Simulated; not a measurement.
```sh
dft run in.yaml --threads 2 --pin off --events-out ev --progress --plain --max-ram 4352MiB
```

```yaml
crystal:
  periodic: [false, false, false]
  atoms:
    - {symbol: F, position_ang: [-0.490244, 1.907797, 1.434824]}
    - {symbol: Si, position_ang: [-0.914228, 0.495928, 2.137780]}
    - {symbol: C, position_ang: [-0.276905, -0.697843, 0.888149]}
    - {symbol: Si, position_ang: [0.517017, -0.228938, -0.553700]}
    - {symbol: H, position_ang: [1.037571, -1.173732, -1.572169]}
    - {symbol: H, position_ang: [0.755931, 1.181328, -0.913569]}
    - {symbol: H, position_ang: [-0.416230, -1.759026, 1.086216]}
basis:
  gaussian: {orbitals: def2-TZVPP}
hamiltonian: {xc: {name: B3LYP}, dispersion: d4}
```

Describe the molecule in this file.

The molecule is CH3FSi2. This geometry has Cs symmetry. All atoms lie on one plane. Coordination: 1 Si bent; 1 C trigonal planar; 1 Si trigonal planar.

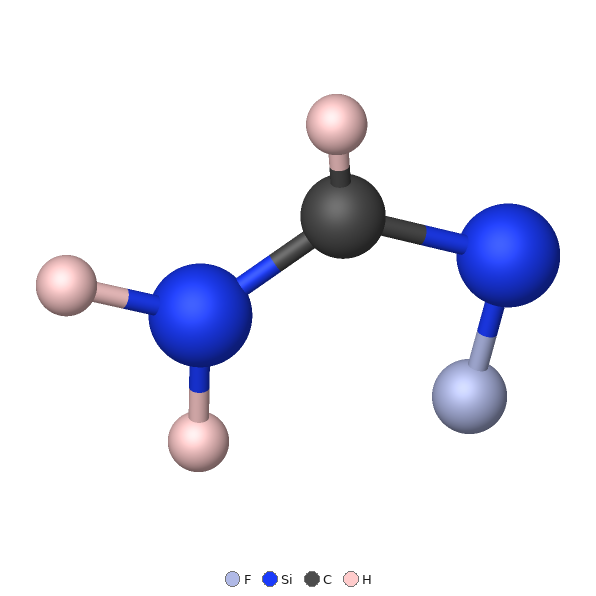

Time and hardware: the B3LYP-D4/def2-TZVPP run behind this (7 atoms in its input) needed 0.95 s on 2 threads of AMD EPYC 9R45. The host was shared, so the time is rough. The program was a development build.
